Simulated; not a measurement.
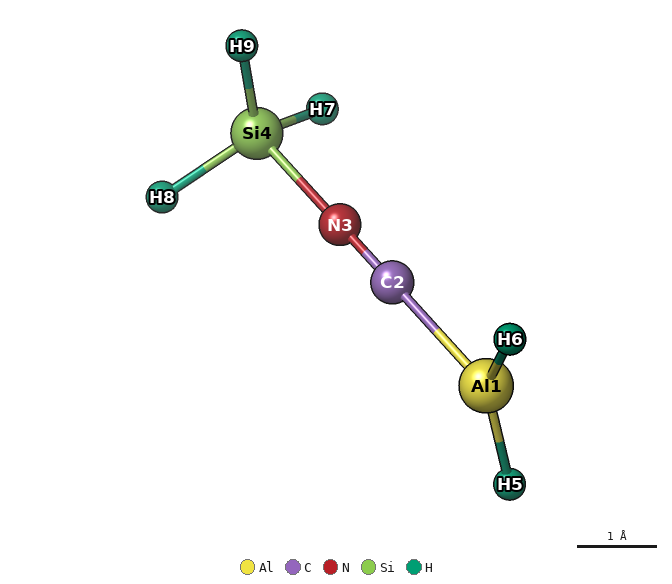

The atoms are numbered. The species has charge +1 and is a spin singlet. The geometry was computed by an optimisation with PBE0-D4/def2-TZVP. No frequency run is at hand to confirm it as a minimum.

Give these bond angles: C2–Al1–H5, C2–Al1–H6, Al1–C2–N3, C2–N3–Si4, N3–Si4–H7, N3–Si4–H9.

| angle | degrees |
| --- | --- |
| C2–Al1–H5 | 109.3 |
| C2–Al1–H6 | 109.4 |
| Al1–C2–N3 | 179.9 |
| C2–N3–Si4 | 179.9 |
| N3–Si4–H7 | 102.6 |
| N3–Si4–H9 | 102.9 |

The PBE0-D4/def2-TZVP relaxation behind this (9 atoms in its input) needed 41 s of wall time on 2 threads of Intel Xeon Platinum 8259CL. The host was shared, so the time is rough. The program was a development build.
